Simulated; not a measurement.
SiAu2O3

```
Si Au O
1.0
     2.75820    0.00000    0.00000
    -1.37910    2.38867    0.00000
     0.00000    0.00000   11.73106
Si Au O
1 2 3
Direct
  0.00000 0.00000 0.00000
  0.33333 0.66667 0.64674
  0.66667 0.33333 0.35326
  0.33333 0.66667 0.07483
  0.66667 0.33333 0.92517
  0.00000 0.00000 0.50000
```

Space group P-3m1; a cell that goes back to a database of computed crystals (as listed there, or changed since), not necessarily the ambient phase; started from the CaSm2S3-164 prototype, which need not be the ambient phase.

Computed with an electronic-structure code, DFT, r2SCAN+rVV10, plane waves, PAW.

In a PAW calculation such maps are meaningful between the atoms, not at the nuclei.

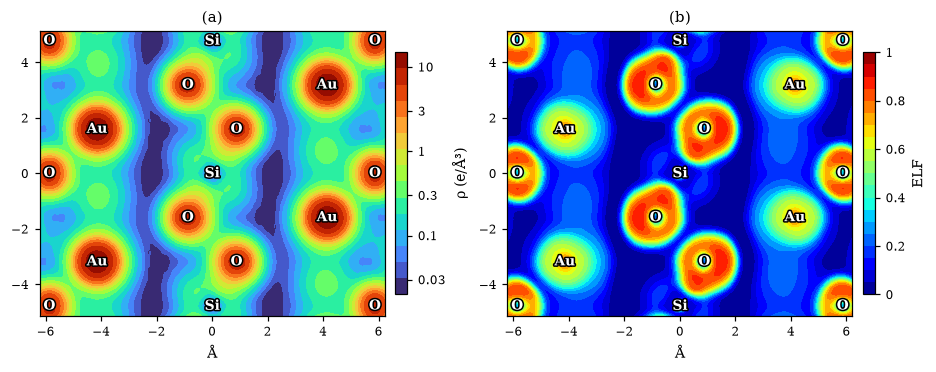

Figure 1. (a) valence pseudo-density; (b) ELF on the (110) plane of the conventional cell.

Read the bonding off the picture.

Answer. The plane passes through Si, Au and O nuclei.
Si–O (1.82 Å): ρ at the midpoint is about 0.88 e/Å³; the ELF peaks at about 0.85 between the atoms.
Au–O (2.35 Å): the density is about 0.45 e/Å³ at the midpoint; the ELF is about 0.15 at the midpoint (no localised pair shows between them).
Between the atoms the lowest density in this plane is 0.02 e/Å³.
The ELF also peaks beside O, away from the bonds: lone-pair regions.
The features right at Au lie inside the PAW spheres, where the map follows smoothed inner orbitals and isn't to be read closely.

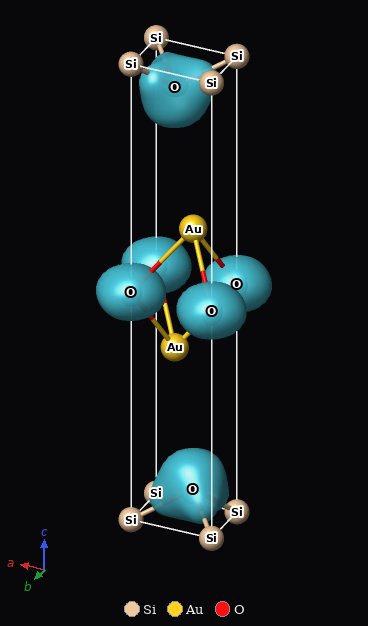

Figure 2. Isosurface of the ELF at 0.65 (cyan), seen at an oblique angle. Only the valence region is drawn (cores and ρ < 0.01 e/Å³ removed). Sticks mark near contacts.

What do the ELF domains correspond to?

Answer. The surface consists of two regions on O in which the atom's valence shell and bonds are merged and one region wrapped around O (its valence shell), counted in one cell of 6 atoms. Any copies at cell faces, edges or corners count once.

Timing: the r2SCAN+rVV10 single point behind this (6 atoms in its input) took 20 s (wall time) on 2 threads of Arm Neoverse V2, with a peak memory of 0.72 GiB. The command was `dft run input.yaml --threads 2 --pin off --max-ram 2211MiB --backend cpu --events-out ev --progress --plain --runs-dir out`. The host was shared, and the program was a development build.
